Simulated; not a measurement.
## Geometry relaxation, with input and output: AlN2H4Cl2

- system: AlN2H4Cl2, multiplicity 2
- method: UKS B3LYP/def2-SVP

The input holds or restrains some coordinates. It belongs to a series of runs on one base structure; here: pulled along the bonds that form and break, towards end B. Figures and captions count atoms from 1; the log counts them from 0 in places.

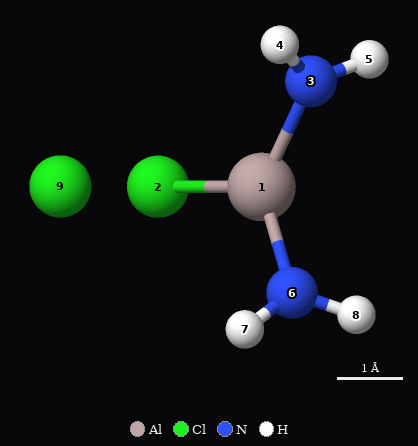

The starting structure (ball-and-stick view, seen at a tilt; atoms are numbered from 1 in the order of the input). Sticks mark near contacts. Bond lengths as drawn: Al–Cl 2.48 Å, Al–N 1.92 Å and H–N 1.06 Å.

Key numbers:

- outcome: converged under the restraints of the input
- total energy: −34676.3252 eV
- mean-field energy: −34676.3252 eV
- ⟨S²⟩: 0.754
- largest force (length of the vector) at the end, held atoms and coordinates included: 1.876 eV/Å
- hardware: 4 threads of Arm Neoverse V1, 24 GiB of memory available, shared host
- wall time: 30 s (CPU time 1.9 min)
- peak memory: 0.32 GiB

Input file:
```yaml
crystal:
  periodic: [false, false, false]
  atoms:
    - { symbol: Al, position_ang: [0.0, 0.0, 0.0] }
    - { symbol: Cl, position_ang: [0.0, 0.0, 2.48] }
    - { symbol: "N", position_ang: [1.6627, 0.0, -0.96] }
    - { symbol: H, position_ang: [2.1293, -0.9179, -1.2118] }
    - { symbol: H, position_ang: [2.1141, 0.9179, -1.2382] }
    - { symbol: "N", position_ang: [-1.6627, 0.0, -0.96] }
    - { symbol: H, position_ang: [-2.3316, -0.8164, -0.8614] }
    - { symbol: H, position_ang: [-1.9118, 0.8164, -1.5886] }
    - { symbol: Cl, position_ang: [0.0, 0.0, 4.82] }
magnetization:
  spin_polarized: true
  initial_magnetization: 1
basis:
  gaussian: { orbitals: def2-SVP }
hamiltonian:
  xc: b3lyp
relax:
  f_tol: 0.15
  max_steps: 25
  restrain:
    - { distance: [1, 8], at: 2.04, k: 30.0 }
    - { distance: [0, 1], at: 3.43, k: 30.0 }
```

Command:
```bash
dft run input.yaml --threads 4 --pin off --max-ram 5120MiB --backend cpu --events-out ev --progress --plain --runs-dir out
```

What the program printed:
```
The last accepted step is kept in [file] (removed where the run ends without a failure and the disk answers)
Engine: dft, aarch64-unknown-linux-gnu
Functional definition: B3LYP
  parameter a0 = 0.2
  parameter ax = 0.72
  parameter ac = 0.81
  exchange = (1 - a0 - ax)*slater_x + ax*b88_x + a0*exact_x
  correlation = (1 - ac)*vwn_rpa_c + ac*lyp_c
1045 factors; integrals over basis functions are off by at most 6.4e-4 eV
mean field evaluation 1: about -34663.5753 eV, gradient 5.6e1 eV
mean field evaluation 2: about -34593.4558 eV, gradient 1.1e2 eV
mean field evaluation 4: about -34675.9769 eV, gradient 1.1e1 eV
mean field evaluation 8: about -34676.7597 eV, gradient 5.7e-1 eV
mean field evaluation 16: about -34676.7614 eV, gradient 7.9e-4 eV
mean field -34676.76135573 eV, -1274.3474750700 hartree, gradient 1.5e-5 eV, S^2 0.755336; 4 other end points of the search recorded, 0 dependent functions left out
the calculation of the forces begins
reference -34676.76166279 eV, -1274.3474863542 hartree; 33, 32 occupied and 69, 70 virtual orbitals, 1045 factors
relax step   1: F+E_penalty+E_count = -34676.76135573 eV  Δ(F+E_penalty+E_count) = +0.000e0 eV  max|allowed force component| = 3.695e0 eV/Å  E_restraint = 14.88750000 eV  max|allowed force component, restraints' pulls added| = 3.381e1 eV/Å  Δτ_max = 0.0000 Å  (60 SCF iters, accepted)
  distance Cl 1 - Cl 8 = 2.3400 Å
  distance Al 0 - Cl 1 = 2.4800 Å
these checks for a lower state are left out or cut short: starts, cluster_reference, orbital_swaps, neighbouring_geometries, increment
1045 factors; integrals over basis functions are off by at most 1.0e-3 eV
mean field evaluation 32: about -34675.5830 eV, gradient 8.9e0 eV
mean field -34676.24860418 eV, -1274.3286317980 hartree, gradient 2.2e-5 eV, S^2 0.757532; 0 other end points of the search recorded, 0 dependent functions left out
[... from here on the field's lines of each further geometry are left out, up to the last ...]
relax step   2: F+E_penalty+E_count = -34676.24860418 eV  Δ(F+E_penalty+E_count) = +5.128e-1 eV  max|allowed force component| = 3.417e0 eV/Å  E_restraint = 4.97995672 eV  max|allowed force component, restraints' pulls added| = 1.697e1 eV/Å  Δτ_max = 0.1943 Å  (39 SCF iters, accepted)
relax step   3: F+E_penalty+E_count = -34675.79895829 eV  Δ(F+E_penalty+E_count) = +4.496e-1 eV  max|allowed force component| = 3.168e0 eV/Å  E_restraint = 0.63751581 eV  max|allowed force component, restraints' pulls added| = 4.619e0 eV/Å  Δτ_max = 0.1926 Å  (36 SCF iters, accepted)
relax step   4: F+E_penalty+E_count = -34675.93946611 eV  Δ(F+E_penalty+E_count) = -1.405e-1 eV  max|allowed force component| = 2.157e0 eV/Å  E_restraint = 0.05423909 eV  max|allowed force component, restraints' pulls added| = 1.135e0 eV/Å  Δτ_max = 0.1952 Å  (35 SCF iters, accepted)
relax step   5: F+E_penalty+E_count = -34676.07699890 eV  Δ(F+E_penalty+E_count) = -1.375e-1 eV  max|allowed force component| = 2.034e0 eV/Å  E_restraint = 0.04512882 eV  max|allowed force component, restraints' pulls added| = 9.693e-1 eV/Å  Δτ_max = 0.1948 Å  (36 SCF iters, accepted)
relax step   6: F+E_penalty+E_count = -34676.16743062 eV  Δ(F+E_penalty+E_count) = -9.043e-2 eV  max|allowed force component| = 1.944e0 eV/Å  E_restraint = 0.04293378 eV  max|allowed force component, restraints' pulls added| = 5.453e-1 eV/Å  Δτ_max = 0.2000 Å  (36 SCF iters, accepted)
relax step   7: F+E_penalty+E_count = -34676.21375306 eV  Δ(F+E_penalty+E_count) = -4.632e-2 eV  max|allowed force component| = 1.969e0 eV/Å  E_restraint = 0.03450005 eV  max|allowed force component, restraints' pulls added| = 7.127e-1 eV/Å  Δτ_max = 0.1932 Å  (35 SCF iters, accepted)
relax step   8: F+E_penalty+E_count = -34676.27831996 eV  Δ(F+E_penalty+E_count) = -6.457e-2 eV  max|allowed force component| = 1.940e0 eV/Å  E_restraint = 0.03886157 eV  max|allowed force component, restraints' pulls added| = 1.081e-1 eV/Å  Δτ_max = 0.1999 Å  (37 SCF iters, accepted)
relax step   9: F+E_penalty+E_count = -34676.28670977 eV  Δ(F+E_penalty+E_count) = -8.390e-3 eV  max|allowed force component| = 1.865e0 eV/Å  E_restraint = 0.04298562 eV  max|allowed force component, restraints' pulls added| = 7.095e-1 eV/Å  Δτ_max = 0.1979 Å  (37 SCF iters, accepted)
relax step  10: F+E_penalty+E_count = -34676.32090159 eV  Δ(F+E_penalty+E_count) = -3.419e-2 eV  max|allowed force component| = 1.880e0 eV/Å  E_restraint = 0.03636526 eV  max|allowed force component, restraints' pulls added| = 2.102e-1 eV/Å  Δτ_max = 0.2000 Å  (37 SCF iters, accepted)
relax step  11: F+E_penalty+E_count = -34676.32089961 eV  Δ(F+E_penalty+E_count) = +1.981e-6 eV  max|allowed force component| = 1.833e0 eV/Å  E_restraint = 0.03399851 eV  max|allowed force component, restraints' pulls added| = 3.083e-1 eV/Å  Δτ_max = 0.1941 Å  (36 SCF iters, accepted)
the calculation of the forces begins
reference -34676.32521713 eV, -1274.3314472719 hartree; 33, 32 occupied and 69, 70 virtual orbitals, 1045 factors
relax step  12: F+E_penalty+E_count = -34676.32491520 eV  Δ(F+E_penalty+E_count) = -4.016e-3 eV  max|allowed force component| = 1.876e0 eV/Å  E_restraint = 0.03462081 eV  max|allowed force component, restraints' pulls added| = 1.123e-1 eV/Å  Δτ_max = 0.0807 Å  (36 SCF iters, accepted)
  distance Cl 1 - Cl 8 = 2.0835 Å
  distance Al 0 - Cl 1 = 3.4096 Å
1045 factors; integrals over basis functions are off by at most 1.1e-3 eV
mean field evaluation 128: about -34676.3249 eV, gradient 8.5e-4 eV
```

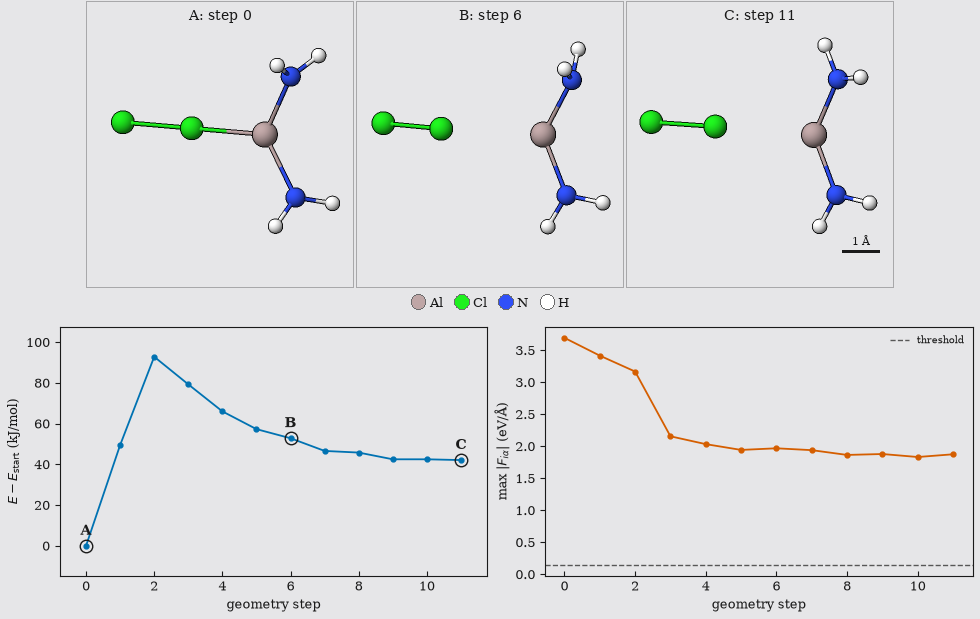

Frames of the restrained relaxation (ball-and-stick view, seen at a tilt) above the curves, on which the letters mark them (the first geometry is step 0 here and step 1 in the log).

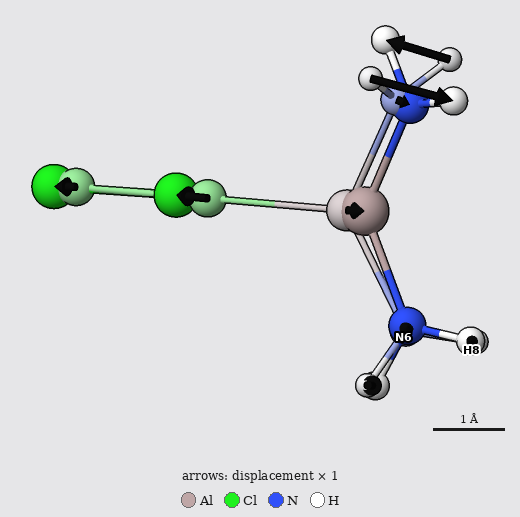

Start (faint) and end (solid) with the displacements as black arrows, at true length (ball-and-stick view, seen at a tilt). The two geometries are laid on each other by the best rigid fit. The largest move after the best rigid fit is that of H4, 1.23 Å. Largest moves by element: H 1.23 Å, Cl 0.64 Å, Al 0.29 Å, N 0.21 Å. Among the contacts that change: Al1–Cl2 2.480 → 3.410 Å, Cl2–Cl9 2.340 → 2.084 Å, Al1–N3 1.920 → 1.772 Å, N3–H4 1.060 → 1.015 Å. Bonds break: Al1–Cl2 (2.48 → 3.41 Å). Among the angles that change: H4–N3–H5 120.0° → 110.7°, N3–Al1–N6 120.0° → 126.2°, Al1–N6–H8 120.0° → 125.1°. After 11 geometry steps the energy has risen by 42.1 kJ/mol. Largest force component: 3.7 eV/Å at the start, 1.9 eV/Å at the end. (Atoms are counted from 1 in the order of the input.)

```
mean field -34676.32491520 eV, -1274.3314361764 hartree, gradient 1.1e-5 eV, S^2 0.753880; 1 other end points of the search recorded, 0 dependent functions left out
the calculation of the forces begins
reference -34676.32521713 eV, -1274.3314472719 hartree; 33, 32 occupied and 69, 70 virtual orbitals, 1045 factors
Total energy: -34676.32521713 eV, -1274.3314472719 hartree
Atom 0 at     0.005640     0.024875    -0.293220 Å, force     0.033456     0.033289     0.641941 eV/Å
Atom 1 at    -0.016933     0.112524     3.115193 Å, force     0.010331     0.032290    -1.875564 eV/Å
Atom 2 at     1.579947     0.127707    -1.100848 Å, force    -0.102314    -0.016726     0.085379 eV/Å
Atom 3 at     1.744637    -0.126608    -2.069332 Å, force     0.067744    -0.012422    -0.112317 eV/Å
Atom 4 at     2.458518     0.261531    -0.611726 Å, force     0.042364     0.020538    -0.006636 eV/Å
Atom 5 at    -1.567642    -0.135307    -1.088031 Å, force     0.025104    -0.002036    -0.004818 eV/Å
Atom 6 at    -2.438690    -0.295814    -0.592871 Å, force    -0.030559     0.007462    -0.003694 eV/Å
Atom 7 at    -1.743655     0.032318    -2.074748 Å, force    -0.041592    -0.004266    -0.043972 eV/Å
Atom 8 at    -0.021821    -0.001226     5.195582 Å, force    -0.004534    -0.058128     1.319681 eV/Å
Dipole moment:     0.003403    -0.035999    -1.023740 e Å
```

Trajectory as extended XYZ (Å, eV, eV/Å), 12 frames, from step=1 to step=12:
```
9
Properties=species:S:1:pos:R:3:forces:R:3 step=1 energy=-34676.76136
Al    0.0000    0.0000    0.0000   -0.0257  -0.0149  -1.0519
Cl    0.0000    0.0000    2.4800   -0.0110  -0.0360  -3.6946
N     1.6627    0.0000   -0.9600   -1.3460   0.1577   0.8156
H     2.1293   -0.9179   -1.2118   -0.4318   1.8858   0.2789
H     2.1141    0.9179   -1.2382   -0.2956  -1.9030   0.3867
N    -1.6627    0.0000   -0.9600    1.3476  -0.1904   0.9744
H    -2.3316   -0.8164   -0.8614    0.7042   1.8123  -0.3221
H    -1.9118    0.8164   -1.5886    0.0647  -1.7038   0.9301
Cl    0.0000    0.0000    4.8200   -0.0064  -0.0078   1.6828
9
Properties=species:S:1:pos:R:3:forces:R:3 step=2 energy=-34676.24860
Al   -0.0004   -0.0017   -0.1943   -0.0336  -0.2091   0.2525
Cl   -0.0002   -0.0006    2.6711   -0.0094  -0.0375  -3.4166
N     1.6635    0.0014   -0.9658   -0.9337   0.1699   0.2156
H     2.1279   -0.9003   -1.2102   -0.1445   1.3307   0.1002
H     2.1150    0.9010   -1.2355    0.0196  -1.3131   0.1801
N    -1.6635   -0.0006   -0.9648    0.9407  -0.0636   0.2898
H    -2.3273   -0.7993   -0.8636    0.3755   1.3124  -0.2330
H    -1.9149    0.8002   -1.5826   -0.2122  -1.1946   0.4631
Cl   -0.0001   -0.0001    4.8258   -0.0024   0.0049   2.1485
9
Properties=species:S:1:pos:R:3:forces:R:3 step=3 energy=-34675.79896
Al   -0.0012   -0.0139   -0.3865   -0.0173  -0.4267   1.5514
Cl   -0.0004   -0.0015    2.8378   -0.0085  -0.0488  -3.1683
N     1.6582    0.0046   -0.9840   -0.1507   0.1936  -0.3452
H     2.1319   -0.8762   -1.2123    0.1657   0.6525  -0.0605
H     2.1242    0.8806   -1.2348    0.3452  -0.5947  -0.0198
N    -1.6587   -0.0013   -0.9821    0.1378   0.0219  -0.3140
H    -2.3249   -0.7734   -0.8661    0.0123   0.7227  -0.1109
H    -1.9291    0.7809   -1.5840   -0.4849  -0.5376  -0.0480
Cl   -0.0001    0.0003    4.8919    0.0003   0.0170   2.5152
9
Properties=species:S:1:pos:R:3:forces:R:3 step=4 energy=-34675.93947
Al    0.0009   -0.0871   -0.4410   -0.0315  -0.3600   1.1367
Cl   -0.0064   -0.0186    2.9659   -0.0104  -0.0957  -2.1566
N     1.6531    0.0145   -1.0856   -0.1254   0.6602  -0.2880
H     2.1920   -0.8233   -1.3013    0.1289   0.2778  -0.0095
H     2.1804    0.8950   -1.1751   -0.0251  -0.7050   0.0587
N    -1.6560   -0.0261   -1.0663   -0.4484  -0.6055   0.1604
H    -2.4329   -0.6575   -0.7521    0.8608   1.1347  -0.3902
H    -1.9278    0.7034   -1.7263   -0.3512  -0.3454  -0.0544
Cl   -0.0034   -0.0003    5.0616    0.0023   0.0390   1.5430
9
Properties=species:S:1:pos:R:3:forces:R:3 step=5 energy=-34676.07700
Al    0.0047   -0.1333   -0.4314   -0.0619  -0.1884   0.8933
Cl   -0.0131   -0.0506    2.9871   -0.0050  -0.1177  -2.0340
N     1.6216    0.0380   -1.1647    0.0949   0.6289  -0.1691
H     2.2081   -0.7777   -1.3335    0.0477   0.1192   0.0044
H     2.1918    0.8954   -1.0991   -0.2247  -0.6035   0.0141
N    -1.6403   -0.0567   -1.0932   -0.6496  -0.3361   0.3466
H    -2.4646   -0.5102   -0.6285    0.9693   0.8236  -0.6211
H    -1.9013    0.5978   -1.8371   -0.1729  -0.3843   0.1234
Cl   -0.0069   -0.0027    5.0804    0.0023   0.0583   1.4424
9
Properties=species:S:1:pos:R:3:forces:R:3 step=6 energy=-34676.16743
Al    0.0314   -0.0297   -0.3397   -0.1190  -0.1593   0.5034
Cl   -0.0537   -0.1373    3.0753    0.0340  -0.0647  -1.9437
N     1.5891    0.0834   -1.2190    0.0821   0.3509  -0.0200
H     2.0912   -0.7633   -1.4951   -0.0206   0.2130   0.0226
H     2.2426    0.8687   -1.1091   -0.1682  -0.4494   0.0259
N    -1.5918   -0.0584   -1.0701   -0.3220  -0.1133   0.1813
H    -2.4281   -0.4364   -0.5937    0.5453   0.4678  -0.3752
H    -1.8312    0.4484   -1.9297   -0.0235  -0.3341   0.2523
Cl   -0.0495    0.0246    5.1611   -0.0080   0.0890   1.3533
9
Properties=species:S:1:pos:R:3:forces:R:3 step=7 energy=-34676.21375
Al    0.0306   -0.0558   -0.3263   -0.0669   0.0240   0.5312
Cl   -0.0352   -0.1288    3.0867    0.0390  -0.0681  -1.9692
N     1.5658    0.1307   -1.2339    0.5752   0.1566   0.0263
H     2.0219   -0.7011   -1.6397   -0.1274   0.5225   0.1854
H     2.2821    0.8287   -0.9555   -0.4970  -0.6970  -0.2040
N    -1.5829   -0.0862   -1.0638   -0.4520   0.1363  -0.2565
H    -2.4482   -0.2910   -0.5417    0.5013   0.1865  -0.4208
H    -1.7815    0.2810   -2.0123    0.0473  -0.3482   0.7127
Cl   -0.0525    0.0225    5.1666   -0.0195   0.0874   1.3950
9
Properties=species:S:1:pos:R:3:forces:R:3 step=8 energy=-34676.27832
Al    0.0249    0.0203   -0.3316   -0.0844   0.0293   0.5380
Cl   -0.0190   -0.0759    3.0776    0.0374   0.0045  -1.9400
N     1.5751    0.1650   -1.2151   -0.0211   0.0188   0.1047
H     1.9537   -0.6100   -1.7581    0.0055   0.0556  -0.0488
H     2.3466    0.7006   -0.8163   -0.0495  -0.1081  -0.0405
N    -1.5870   -0.0901   -1.0656    0.0692  -0.0057   0.0093
H    -2.4435   -0.2453   -0.5395    0.0520  -0.0004  -0.0262
H    -1.8013    0.1392   -2.0348    0.0159  -0.0241   0.0389
Cl   -0.0496   -0.0037    5.1633   -0.0250   0.0301   1.3646
9
Properties=species:S:1:pos:R:3:forces:R:3 step=9 energy=-34676.28671
Al    0.0173    0.0527   -0.3177   -0.0095   0.0386   0.4946
Cl   -0.0040    0.0010    3.0911    0.0340   0.0405  -1.8654
N     1.5736    0.1818   -1.1856    0.6496  -0.3601  -0.1474
H     1.8693   -0.5098   -1.9065   -0.1834   0.7095   0.6563
H     2.3998    0.5716   -0.6986   -0.5116  -0.3741  -0.4550
N    -1.5786   -0.0985   -1.0736    0.1539  -0.0125  -0.0630
H    -2.4327   -0.2721   -0.5597   -0.1470  -0.0386   0.1201
H    -1.7944    0.0912   -2.0492    0.0435   0.0161  -0.0332
Cl   -0.0504   -0.0179    5.1798   -0.0294  -0.0194   1.2930
9
Properties=species:S:1:pos:R:3:forces:R:3 step=10 energy=-34676.32090
Al   -0.0013    0.0786   -0.2999   -0.0219   0.0031   0.6445
Cl   -0.0021    0.0577    3.1080    0.0064   0.0681  -1.8797
N     1.5672    0.1345   -1.1150    0.2102  -0.0708  -0.1727
H     1.8018   -0.3401   -1.9881   -0.0755   0.0933   0.1131
H     2.4192    0.4421   -0.6551    0.0092  -0.0136   0.0094
N    -1.5675   -0.1269   -1.0929   -0.1671  -0.0071  -0.0742
H    -2.4389   -0.2648   -0.5884    0.0177  -0.0077  -0.0141
H    -1.7595    0.0427   -2.0789    0.0309  -0.0113   0.0524
Cl   -0.0189   -0.0238    5.1903   -0.0099  -0.0540   1.3213
9
Properties=species:S:1:pos:R:3:forces:R:3 step=11 energy=-34676.32090
Al   -0.0025    0.1051   -0.2911    0.0775  -0.0765   0.5130
Cl   -0.0067    0.0963    3.1205    0.0072   0.0754  -1.8329
N     1.5790    0.1343   -1.1036   -0.3083   0.0092   0.1516
H     1.7352   -0.1719   -2.0584    0.0911  -0.0193  -0.0920
H     2.4554    0.2751   -0.6154    0.1121   0.0314  -0.0162
N    -1.5670   -0.1423   -1.0922    0.1696   0.0556   0.0240
H    -2.4400   -0.2844   -0.5967   -0.0734   0.0099  -0.0044
H    -1.7327    0.0027   -2.0846   -0.0679  -0.0182  -0.0258
Cl   -0.0207   -0.0149    5.2014   -0.0080  -0.0675   1.2829
9
Properties=species:S:1:pos:R:3:forces:R:3 step=12 energy=-34676.32491
Al    0.0056    0.0249   -0.2932    0.0335   0.0333   0.6419
Cl   -0.0169    0.1125    3.1152    0.0103   0.0323  -1.8756
N     1.5799    0.1277   -1.1008   -0.1023  -0.0167   0.0854
H     1.7446   -0.1266   -2.0693    0.0677  -0.0124  -0.1123
H     2.4585    0.2615   -0.6117    0.0424   0.0205  -0.0066
N    -1.5676   -0.1353   -1.0880    0.0251  -0.0020  -0.0048
H    -2.4387   -0.2958   -0.5929   -0.0306   0.0075  -0.0037
H    -1.7437    0.0323   -2.0747   -0.0416  -0.0043  -0.0440
Cl   -0.0218   -0.0012    5.1956   -0.0045  -0.0581   1.3197
```
